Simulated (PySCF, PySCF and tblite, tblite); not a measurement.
# C₉H₈: a path driven as rotation about a bond, and NMR exchange

How fast is rotation about a bond in C₉H₈ (`C#C/C=C/C(C)=C/C#C`), and when do the exchanging lines merge?

Programs: PySCF 2.14.0 with density-fitted response routines of our own, and tblite 0.8.0. All values are computed, except where a source is named. Atoms count from 0 throughout.

## 1. The molecule as given

17 atoms, charge 0, multiplicity 1; geometry from: force field or distance geometry start.

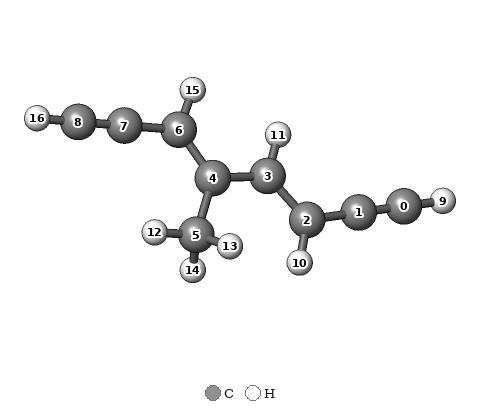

The starting geometry (carbon grey, hydrogen white), atoms numbered.

## 2. GFN2-xTB relaxation, start minimum

Job settings and geometry (Å):

```
{"job": {"xc": "GFN2-xTB", "basis": "xTB", "kind": "relax"}, "charge": 0, "multiplicity": 1}
C      4.038000    -1.835900     0.221400
C      2.850200    -1.596900     0.121300
C      1.472200    -1.336600     0.025800
C      0.990100    -0.070800     0.076700
C     -0.412900     0.328900    -0.004900
C     -1.456100    -0.748700    -0.205600
C     -0.709400     1.646000     0.068200
C     -2.021800     2.177300    -0.003000
C     -3.129100     2.631400    -0.071100
H      5.067200    -2.039300     0.307600
H      0.805900    -2.189200    -0.114300
H      1.709400     0.724500     0.224300
H     -2.476900    -0.358900    -0.256200
H     -1.427900    -1.452800     0.633700
H     -1.268300    -1.292000    -1.128600
H      0.077300     2.378100     0.221800
H     -4.114800     3.046900    -0.126800
```

Run with:

```bash
$ OMP_NUM_THREADS=1 python ens_run.py task.json out
```

The driver reads the study from task.json and runs its stages one after another.

Standard output:

```text
step      E/eV     max force
  0    -630.24942    1.233
  1    -630.20906    3.230
  2    -630.28104    0.350
  3    -630.28586    0.735
  4    -630.29498    0.479
  5    -630.30149    0.189
  6    -630.30391    0.129
  7    -630.30712    0.142
  8    -630.30823    0.092
  9    -630.30876    0.050
 10    -630.30900    0.045
 11    -630.30922    0.041
 12    -630.30939    0.033
 13    -630.30952    0.029
 14    -630.30965    0.030
 15    -630.30978    0.030
 16    -630.30989    0.029
 17    -630.30994    0.017
 18    -630.30996    0.012
 19    -630.30998    0.015
 20    -630.31002    0.020
 21    -630.31007    0.021
 22    -630.31015    0.023
 23    -630.31024    0.023
 24    -630.31035    0.025
 25    -630.31047    0.028
 26    -630.31059    0.026
 27    -630.31068    0.026
 28    -630.31076    0.021
 29    -630.31084    0.025
 30    -630.31094    0.031
 31    -630.31104    0.027
 32    -630.31111    0.027
 33    -630.31118    0.020
 34    -630.31126    0.024
 35    -630.31131    0.018
 36    -630.31135    0.012
 37    -630.31136    0.009
 38    -630.31138    0.010
 39    -630.31139    0.010
 40    -630.31140    0.008
 41    -630.31140    0.005
 42    -630.31140    0.004
 43    -630.31141    0.004
 44    -630.31141    0.004
 45    -630.31141    0.003
 46    -630.31141    0.004
 47    -630.31141    0.004
 48    -630.31142    0.003
 49    -630.31142    0.004
 50    -630.31142    0.004
 51    -630.31142    0.004
 52    -630.31143    0.005
 53    -630.31143    0.003
 54    -630.31143    0.003
```

Gain 0.062 eV; displacement 0.05 Å root mean square.

## 3. Relaxed scan, rotation

Job settings and geometry (Å):

```
{"job": {"xc": "GFN2-xTB", "basis": "xTB", "coordinate": [["t", [2, 3, 4, 5], 0.25], ["t", [2, 3, 4, 6], 0.25], ["t", [11, 3, 4, 5], 0.25], ["t", [11, 3, 4, 6], 0.25]], "kind": "drive"}, "charge": 0, "multiplicity": 1}
C      4.001975    -1.879589     0.214208
C      2.834104    -1.606153     0.127531
C      1.467826    -1.301078     0.024881
C      0.999457    -0.042457     0.090769
C     -0.387082     0.336888    -0.007672
C     -1.425057    -0.727556    -0.198056
C     -0.722589     1.642680     0.073561
C     -2.033739     2.134643    -0.007703
C     -3.148020     2.583498    -0.074252
H      5.021183    -2.115071     0.290252
H      0.809214    -2.148306    -0.111694
H      1.709024     0.764731     0.228411
H     -2.415608    -0.283228    -0.252138
H     -1.402991    -1.433073     0.632225
H     -1.238977    -1.279763    -1.118942
H      0.045149     2.394670     0.211402
H     -4.120866     2.971194    -0.132694
```

Standard output:

```text
point  coordinate     E/eV
  0    -75.300     -630.29022
  1    -60.600     -630.23438
  2    -45.600     -630.16084
  3    -30.500     -630.09578
  4    -15.200     -630.05213
  5      0.200     -630.04288
  6     15.500     -630.07101
  7     30.600     -630.13229
  8     45.500     -630.19319
  9     60.300     -630.23575
 10     75.100     -630.25308
 11     90.000     -630.25606
```

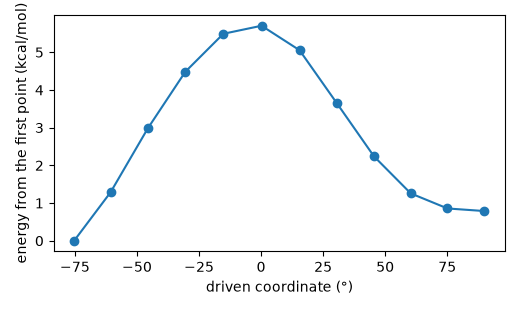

Energy along the scan.

## 4. Nudged elastic band, leg 1

Changed since step 3:

```diff
@@ -1,2 +1,2 @@
-{"job": {"xc": "GFN2-xTB", "basis": "xTB", "coordinate": [["t", [2, 3, 4, 5], 0.25], ["t", [2, 3, 4, 6], 0.25], ["t", [11, 3, 4, 5], 0.25], ["t", [11, 3, 4, 6], 0.25]], "kind": "drive"}, "charge": 0, "multiplicity": 1}
+{"job": {"xc": "GFN2-xTB", "basis": "xTB", "kind": "neb"}, "charge": 0, "multiplicity": 1}
 C      4.001975    -1.879589     0.214208
```

Standard output:

```text
image   E - E0 / eV
  0       0.0000
  1       0.0739
  2       0.2153
  3       0.2688
  4       0.1814
  5       0.0737
  6       0.0532
```

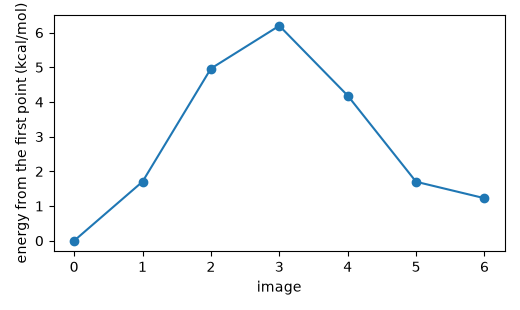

Energy along the band.

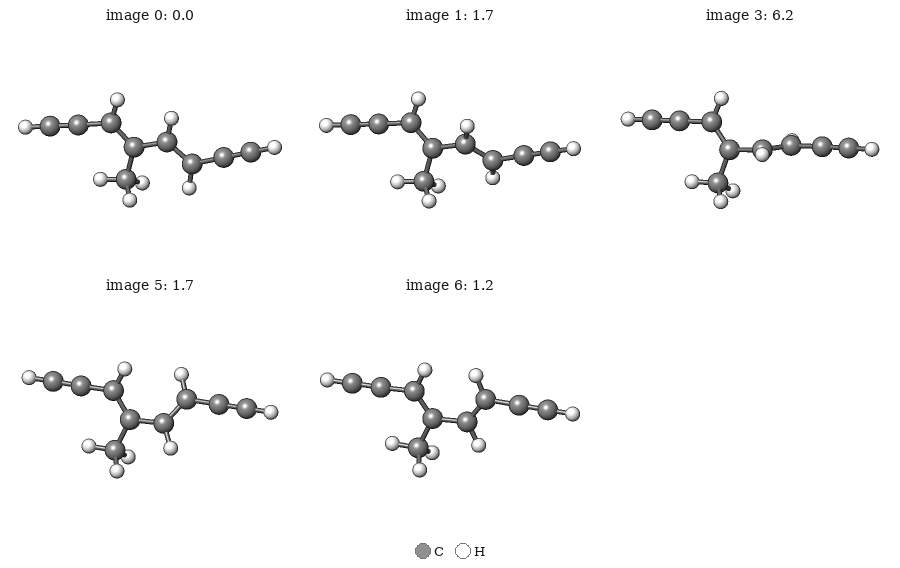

Images along the band, with energies in kcal/mol.

## 5. Saddle search, leg 1

Job settings and geometry (Å):

```
{"job": {"xc": "GFN2-xTB", "basis": "xTB", "kind": "saddle"}, "charge": 0, "multiplicity": 1}
C      4.019134    -1.845274     0.074467
C      2.941234    -1.376777    -0.173771
C      1.671537    -0.840949    -0.469639
C      0.882378    -0.296972     0.455236
C     -0.467593     0.232255     0.192928
C     -1.580863    -0.762094     0.332688
C     -0.666013     1.515805    -0.123046
C     -1.941175     2.080625    -0.326014
C     -3.025449     2.573316    -0.484144
H      4.957737    -2.258582     0.293573
H      1.363294    -0.896075    -1.506664
H      1.210722    -0.257110     1.488040
H     -2.545259    -0.261439     0.303855
H     -1.482499    -1.306509     1.271316
H     -1.535379    -1.490475    -0.479209
H      0.172915     2.193310    -0.225883
H     -3.974721     2.996946    -0.623734
```

Standard output:

```text
step      E/eV     max force
  0    -630.04266   0.0444
  1    -630.04512   0.1308
  2    -630.04400   0.0402
  3    -630.04551   0.0448
  4    -630.04608   0.0748
  5    -630.04601   0.0668
  6    -630.04626   0.0826
  7    -630.04646   0.0271
  8    -630.04655   0.0075
  9    -630.04656   0.0181
 10    -630.04658   0.0030
lowest wavenumbers (cm-1): -122.7 70.3 76.9 115.3 147.8 152.8
```

Point group C1; 1 imaginary mode, 123i cm⁻¹, carried by C2, H10, H11, C3. Steps downhill from it reached both ends.

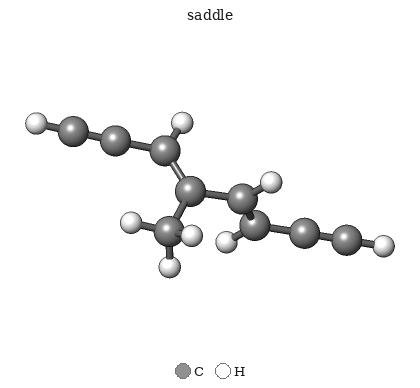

The saddle point.

## 6. Shieldings, start: BP86/pcSseg-1

Job settings and geometry (Å):

```
{"job": {"kind": "nmr", "xc": "BP86", "basis": "pcSseg-1", "pop": false}, "charge": 0, "multiplicity": 1}
C      4.001975    -1.879589     0.214208
C      2.834104    -1.606153     0.127531
C      1.467826    -1.301078     0.024881
C      0.999457    -0.042457     0.090769
C     -0.387082     0.336888    -0.007672
C     -1.425057    -0.727556    -0.198056
C     -0.722589     1.642680     0.073561
C     -2.033739     2.134643    -0.007703
C     -3.148020     2.583498    -0.074252
H      5.021183    -2.115071     0.290252
H      0.809214    -2.148306    -0.111694
H      1.709024     0.764731     0.228411
H     -2.415608    -0.283228    -0.252138
H     -1.402991    -1.433073     0.632225
H     -1.238977    -1.279763    -1.118942
H      0.045149     2.394670     0.211402
H     -4.120866     2.971194    -0.132694
```

Standard output:

```text
coarse grid: 14736 points
cycle   1  E = -347.3736871448  dE =  1.108e+00  |g| = 6.417e-01  |ddm| = 4.390e+00
cycle   2  E = -347.3329286878  dE =  4.076e-02  |g| = 7.468e-01  |ddm| = 1.653e+00
cycle   3  E = -347.4846206205  dE = -1.517e-01  |g| = 1.016e-01  |ddm| = 9.562e-01
cycle   4  E = -347.4864017918  dE = -1.781e-03  |g| = 5.968e-02  |ddm| = 1.575e-01
cycle   5  E = -347.4872589395  dE = -8.571e-04  |g| = 2.560e-02  |ddm| = 7.778e-02
cycle   6  E = -347.4874281250  dE = -1.692e-04  |g| = 7.814e-03  |ddm| = 2.931e-02
cycle   7  E = -347.4874407285  dE = -1.260e-05  |g| = 3.872e-03  |ddm| = 1.004e-02
cycle   8  E = -347.4874442982  dE = -3.570e-06  |g| = 6.990e-04  |ddm| = 3.642e-03
final grid: 143848 points
cycle   9  E = -347.5656694157  dE = -6.687e-05  |g| = 5.913e-03  |ddm| = 1.328e-01
cycle  10  E = -347.5656487371  dE =  2.068e-05  |g| = 1.031e-02  |ddm| = 1.589e-02
cycle  11  E = -347.5656740926  dE = -2.536e-05  |g| = 4.067e-03  |ddm| = 1.118e-02
cycle  12  E = -347.5656787348  dE = -4.642e-06  |g| = 4.806e-04  |ddm| = 3.597e-03
cycle  13  E = -347.5656787431  dE = -8.295e-09  |g| = 3.104e-04  |ddm| = 8.950e-04
cycle  14  E = -347.5656787842  dE = -4.110e-08  |g| = 1.226e-04  |ddm| = 3.994e-04
cycle  15  E = -347.5656787721  dE =  1.207e-08  |g| = 3.431e-05  |ddm| = 1.555e-04
cycle  16  E = -347.5656787724  dE = -2.333e-10  |g| = 1.999e-05  |ddm| = 4.519e-05
converged SCF energy = -347.5656787724

GIAO shielding tensors (ppm)
atom      isotropic    diamagn.    paramagn.     s11        s22        s33       span
  0 C       89.690     257.997    -168.308     37.918     46.593    184.557    146.639
  1 C       91.070     246.170    -155.100     -6.202     -3.947    283.360    289.561
  2 C       68.865     260.684    -191.819    -15.986     66.266    156.315    172.301
  3 C       29.995     253.045    -223.049    -76.620     36.099    130.507    207.127
  4 C       26.551     259.624    -233.074    -81.695      4.906    156.441    238.137
  5 C      164.629     247.568     -82.939    149.631    165.383    178.873     29.241
  6 C       66.132     256.666    -190.534    -10.315     74.902    133.809    144.123
  7 C       92.243     248.040    -155.797     -5.535      1.240    281.024    286.559
  8 C       83.419     258.849    -175.431     32.595     47.061    170.600    138.006
  9 H       28.618      33.804      -5.186     25.259     25.523     35.072      9.813
 10 H       25.916      30.995      -5.079     22.174     24.941     30.634      8.460
 11 H       24.813      33.189      -8.376     21.692     23.293     29.455      7.763
 12 H       28.733      29.490      -0.757     23.594     29.270     33.333      9.739
 13 H       29.902      29.675       0.227     25.942     28.452     35.311      9.369
 14 H       29.902      29.671       0.231     25.944     28.446     35.315      9.370
 15 H       26.042      30.799      -4.757     22.457     26.542     29.126      6.669
 16 H       28.191      34.101      -5.910     25.012     25.438     34.122      9.111
```

Wall time 34 s (1 thread of Arm Neoverse V2, shared host); peak memory 0.7 GiB.

Key values: HOMO -5.58 eV, LUMO -2.87 eV; dipole 0.51 D.

## 7. Shieldings, saddle of leg 1: BP86/pcSseg-1

Job settings and geometry (Å):

```
{"job": {"kind": "nmr", "xc": "BP86", "basis": "pcSseg-1", "pop": false}, "charge": 0, "multiplicity": 1}
C      4.024230    -1.822062     0.008611
C      2.926611    -1.378733    -0.194799
C      1.639130    -0.863491    -0.445935
C      0.880148    -0.300212     0.492958
C     -0.474400     0.222344     0.234696
C     -1.582951    -0.781134     0.326783
C     -0.671133     1.512582    -0.053444
C     -1.934175     2.084272    -0.305422
C     -2.999409     2.594781    -0.525016
H      4.982992    -2.208343     0.186884
H      1.289531    -0.944774    -1.468406
H      1.244879    -0.224562     1.511040
H     -2.544271    -0.310750     0.136591
H     -1.595448    -1.234982     1.317996
H     -1.423744    -1.580000    -0.397830
H      0.167951     2.195591    -0.108827
H     -3.929940     3.039472    -0.715880
```

Standard output:

```text
coarse grid: 14736 points
cycle   1  E = -347.3552846338  dE =  1.106e+00  |g| = 6.519e-01  |ddm| = 4.322e+00
cycle   2  E = -347.3068200985  dE =  4.846e-02  |g| = 7.705e-01  |ddm| = 1.647e+00
cycle   3  E = -347.4612190816  dE = -1.544e-01  |g| = 1.963e-01  |ddm| = 9.978e-01
cycle   4  E = -347.4707092064  dE = -9.490e-03  |g| = 7.769e-02  |ddm| = 2.568e-01
cycle   5  E = -347.4721876624  dE = -1.478e-03  |g| = 3.127e-02  |ddm| = 8.760e-02
cycle   6  E = -347.4723835106  dE = -1.958e-04  |g| = 1.484e-02  |ddm| = 3.157e-02
cycle   7  E = -347.4724385302  dE = -5.502e-05  |g| = 3.679e-03  |ddm| = 1.383e-02
cycle   8  E = -347.4724418226  dE = -3.292e-06  |g| = 1.202e-03  |ddm| = 4.055e-03
final grid: 143848 points
cycle   9  E = -347.5513858138  dE = -4.979e-05  |g| = 5.851e-03  |ddm| = 8.020e-02
cycle  10  E = -347.5513636195  dE =  2.219e-05  |g| = 1.061e-02  |ddm| = 1.574e-02
cycle  11  E = -347.5513915466  dE = -2.793e-05  |g| = 3.369e-03  |ddm| = 1.152e-02
cycle  12  E = -347.5513946292  dE = -3.083e-06  |g| = 8.286e-04  |ddm| = 3.200e-03
cycle  13  E = -347.5513948051  dE = -1.759e-07  |g| = 3.386e-04  |ddm| = 9.216e-04
cycle  14  E = -347.5513948348  dE = -2.969e-08  |g| = 1.172e-04  |ddm| = 3.812e-04
cycle  15  E = -347.5513948376  dE = -2.869e-09  |g| = 5.719e-05  |ddm| = 1.243e-04
cycle  16  E = -347.5513948385  dE = -8.267e-10  |g| = 1.102e-05  |ddm| = 5.102e-05
converged SCF energy = -347.5513948385

GIAO shielding tensors (ppm)
atom      isotropic    diamagn.    paramagn.     s11        s22        s33       span
  0 C       95.252     257.201    -161.949     38.306     46.671    200.779    162.473
  1 C       94.413     247.737    -153.324     -4.047     -1.689    288.977    293.024
  2 C       65.436     259.707    -194.272    -28.735     73.668    151.374    180.109
  3 C       25.982     256.700    -230.718    -91.691     35.130    134.506    226.197
  4 C       21.067     260.333    -239.266    -96.055     18.274    140.982    237.037
  5 C      155.561     246.683     -91.122    134.972    154.377    177.332     42.360
  6 C       72.388     255.600    -183.212    -10.998     85.556    142.607    153.604
  7 C       96.142     249.702    -153.560     -3.473      4.452    287.448    290.921
  8 C       92.496     258.429    -165.933     32.685     50.610    194.192    161.508
  9 H       29.052      33.558      -4.506     25.424     25.464     36.268     10.843
 10 H       26.114      30.503      -4.389     23.610     24.841     29.892      6.282
 11 H       24.391      31.694      -7.303     21.496     24.203     27.472      5.976
 12 H       28.607      29.576      -0.970     24.005     29.173     32.642      8.637
 13 H       29.727      28.609       1.118     26.487     27.848     34.846      8.360
 14 H       29.970      29.535       0.434     26.240     28.830     34.840      8.600
 15 H       26.281      30.388      -4.106     22.771     26.367     29.707      6.936
 16 H       28.846      34.106      -5.261     25.202     25.445     35.890     10.687
```

It took 43 s on 1 thread of Arm Neoverse V2, shared host; peak memory 0.73 GiB.

This run: HOMO -5.96 eV, LUMO -2.09 eV; dipole 0.71 D.

The fields below are evaluated on a grid from the run's orbitals.

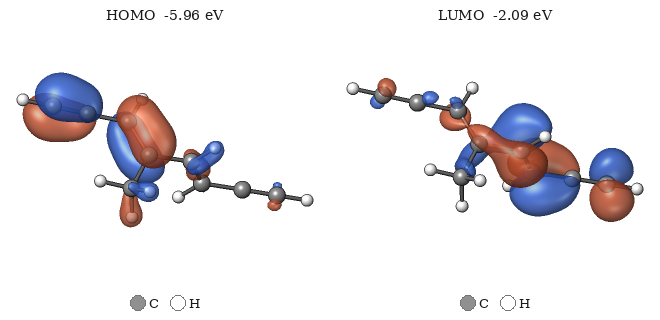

BP86/pcSseg-1 orbitals near the gap, drawn at the value that encloses 70 % of each; the two colours are the two signs.

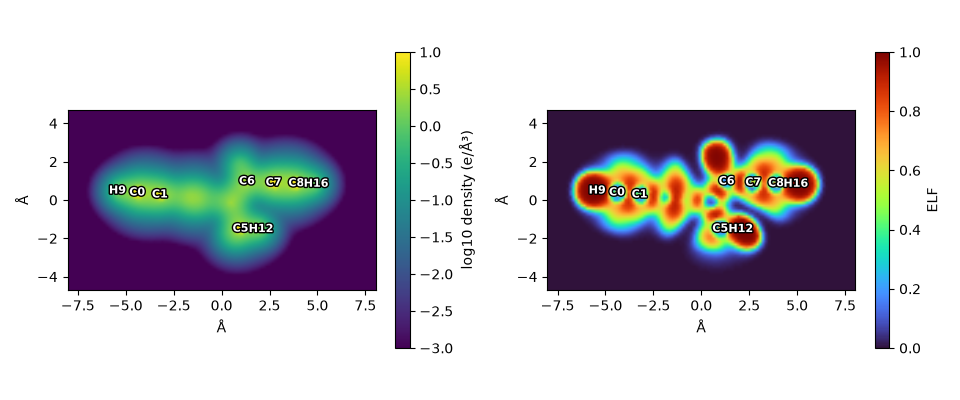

Density (left) and ELF (right) in a plane through or near 9 of the atoms.

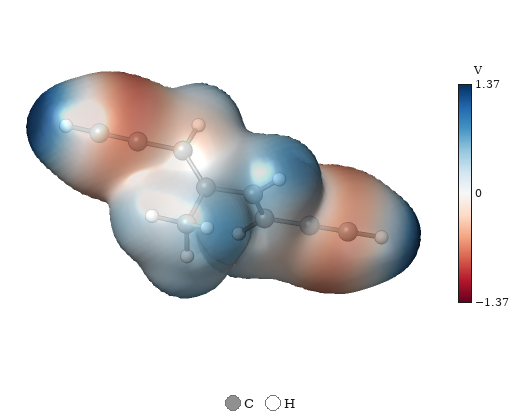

The potential that a unit positive charge feels on the 0.002 e/bohr³ surface, from -0.77 V near C8 to 1.37 V near H9.

## 8. Shieldings, end: BP86/pcSseg-1

Job settings and geometry (Å):

```
{"job": {"kind": "nmr", "xc": "BP86", "basis": "pcSseg-1", "pop": false}, "charge": 0, "multiplicity": 1}
C      4.062683    -1.735120    -0.025555
C      3.060151    -1.079537    -0.132608
C      1.897366    -0.304617    -0.264894
C      0.703260    -0.707550     0.203048
C     -0.549803     0.007144     0.120335
C     -1.727822    -0.688286     0.736417
C     -0.677058     1.215944    -0.465564
C     -1.884185     1.924969    -0.556173
C     -2.902202     2.559154    -0.650676
H      4.936578    -2.307421     0.068905
H      2.027283     0.642919    -0.771289
H      0.654170    -1.669462     0.699467
H     -2.629037    -0.089359     0.635451
H     -1.543354    -0.872951     1.794786
H     -1.888831    -1.652465     0.253969
H      0.174644     1.714202    -0.909423
H     -3.793246     3.106651    -0.729931
```

Standard output:

```text
coarse grid: 14736 points
cycle   1  E = -347.3654945703  dE =  1.112e+00  |g| = 6.443e-01  |ddm| = 4.393e+00
cycle   2  E = -347.3211565589  dE =  4.434e-02  |g| = 7.554e-01  |ddm| = 1.646e+00
cycle   3  E = -347.4746705475  dE = -1.535e-01  |g| = 1.363e-01  |ddm| = 9.780e-01
cycle   4  E = -347.4788723566  dE = -4.202e-03  |g| = 6.879e-02  |ddm| = 2.184e-01
cycle   5  E = -347.4802062354  dE = -1.334e-03  |g| = 2.429e-02  |ddm| = 8.723e-02
cycle   6  E = -347.4803467946  dE = -1.406e-04  |g| = 8.174e-03  |ddm| = 2.721e-02
cycle   7  E = -347.4803568960  dE = -1.010e-05  |g| = 4.797e-03  |ddm| = 8.985e-03
cycle   8  E = -347.4803624957  dE = -5.600e-06  |g| = 9.688e-04  |ddm| = 4.524e-03
final grid: 143848 points
cycle   9  E = -347.5596333298  dE = -5.264e-05  |g| = 6.534e-03  |ddm| = 1.125e-01
cycle  10  E = -347.5595829755  dE =  5.035e-05  |g| = 1.421e-02  |ddm| = 2.025e-02
cycle  11  E = -347.5596389950  dE = -5.602e-05  |g| = 4.758e-03  |ddm| = 1.660e-02
cycle  12  E = -347.5596453435  dE = -6.349e-06  |g| = 7.804e-04  |ddm| = 3.952e-03
cycle  13  E = -347.5596454415  dE = -9.801e-08  |g| = 4.128e-04  |ddm| = 1.106e-03
cycle  14  E = -347.5596455116  dE = -7.007e-08  |g| = 9.737e-05  |ddm| = 4.068e-04
cycle  15  E = -347.5596455138  dE = -2.254e-09  |g| = 3.672e-05  |ddm| = 1.361e-04
cycle  16  E = -347.5596455141  dE = -3.221e-10  |g| = 1.953e-05  |ddm| = 5.949e-05
converged SCF energy = -347.5596455141

GIAO shielding tensors (ppm)
atom      isotropic    diamagn.    paramagn.     s11        s22        s33       span
  0 C       88.830     257.977    -169.147     37.313     46.185    182.992    145.679
  1 C       90.767     245.629    -154.862     -6.025     -3.644    281.971    287.995
  2 C       72.600     260.759    -188.159    -18.313     75.941    160.173    178.487
  3 C       33.295     252.621    -219.326    -78.620     44.123    134.383    213.003
  4 C       29.197     258.952    -229.756    -86.400     16.683    157.307    243.707
  5 C      157.141     246.675     -89.533    145.895    146.323    179.207     33.311
  6 C       76.262     257.918    -181.656    -10.510     87.646    151.651    162.161
  7 C       91.824     246.974    -155.151     -5.626      1.415    279.682    285.307
  8 C       84.541     258.962    -174.422     31.893     49.155    172.574    140.682
  9 H       28.578      33.755      -5.177     25.257     25.530     34.947      9.690
 10 H       25.439      31.197      -5.758     21.778     25.220     29.321      7.543
 11 H       24.947      32.807      -7.861     21.346     23.028     30.466      9.120
 12 H       28.751      29.319      -0.568     23.679     29.597     32.976      9.297
 13 H       29.835      28.796       1.039     26.346     28.060     35.098      8.752
 14 H       29.833      28.795       1.038     26.348     28.050     35.101      8.753
 15 H       25.478      31.873      -6.395     21.337     25.994     29.102      7.765
 16 H       28.279      34.138      -5.860     25.073     25.454     34.308      9.235
```

It took 34 s on 1 thread of Arm Neoverse V2, shared host; peak memory 0.74 GiB.

In short: HOMO -5.49 eV, LUMO -2.98 eV; dipole 0.67 D.

(Continued in part 2 of 2.)
